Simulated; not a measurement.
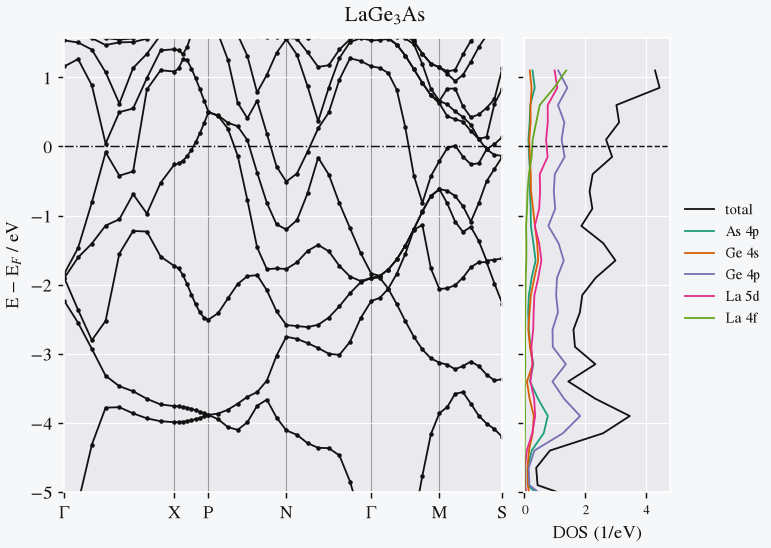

Band structure and density of states. Energies are counted from the Fermi level. The path runs straight from each named point to the next. The partial curves are projected on Löwdin-orthogonalised atomic shells.

Question: What lattice type does the k path imply?

Answer: A body-centred tetragonal lattice: the path Γ–X–P–N–Γ–M–S runs through the special points of its Brillouin zone.

System: LaGe₃As, space group I4mm (No. 107), 5 atoms in the cell.

```
La As Ge
1.0
     0.00000    4.49147    0.00000
     4.49147    0.00000    0.00000
     2.24573    2.24573   -5.12959
La As Ge
1 1 3
Cartesian
  0.0000 0.0000 0.0000
  4.4915 4.4915 -3.4512
  2.2457 2.2457 -0.6866
  2.2457 4.4915 -2.4944
  4.4915 2.2457 -2.4944
```

DFT with PBE, PAW plane waves, no spin polarisation, 8×8×7 k mesh, 420 eV cutoff, Fermi-Dirac smearing of 0.1 eV.

Question: Metal, semiconductor or insulator?

Answer: A metal: bands cross the Fermi level along this path.

Question: What carries the states at the Fermi level?

Answer: By projected weight, the states within 0.3 eV of the Fermi level are Ge 4p (50 %) and La 5d (30 %).

Question: Which levels at Γ lie nearest to the Fermi level?

Answer: At Γ the nearest levels lie 1.84 eV below and 1.16 eV above the Fermi level.

Question: What is the density of states at the Fermi level?

Answer: The density of states at the Fermi level is about 2.8 per eV and cell (mean within 0.25 eV), or 0.56 per atom.

The structure was built from a prototype or by substitution, so it need not be a known phase. The atoms aren't at rest in this cell (largest force 1.8 eV/Å), so the relaxed material can differ. The cell is at 11 GPa in this functional.

Time and hardware: the run behind this (5 atoms in its input) took 2.2 min on one thread (processor not recorded). The program was a development build.
